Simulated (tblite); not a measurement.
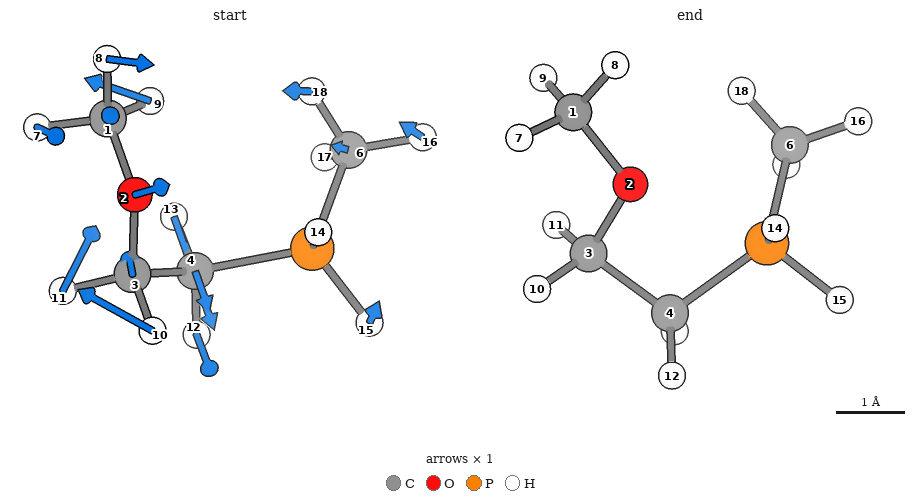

The structure of C$_{4}$H$_{12}$OP (charge +1) before (left) and after (right) a relaxation, at one scale. The blue arrows give the displacements, at their true length.

A ball-and-stick model, seen at a tilt.

All numbers below come from GFN2-xTB geometry optimisation, gas phase in tblite 0.8.0. 

### What changed between the two?

The energy falls by 0.858 eV in 161 geometry steps. The atom that moves furthest after the best rigid fit is an H atom (1.82 Å). By element the largest moves are H 1.82 Å, O 0.87 Å, C 0.82 Å, P 0.12 Å. Among the contacts that change: O–P 3.059 → 2.286 Å, C–O 1.359 → 1.418 Å, H–P 1.437 → 1.386 Å, C–H 1.136 → 1.088 Å. Bond angles that change, for instance: C–P–C 106.4° → 117.3°, O–C–C 110.7° → 101.1°, H–P–H 111.0° → 102.1°. Among other motions, groups turn about C–O by about 115°, C–C by about 75°, C–P by about 65°.

The GFN2-xTB geometry optimisation behind this (18 atoms in its input) took 0.94 s of wall time on one thread of Arm Neoverse V1, with a peak memory of 0.18 GiB. The host was shared with other jobs, which can slow a run.
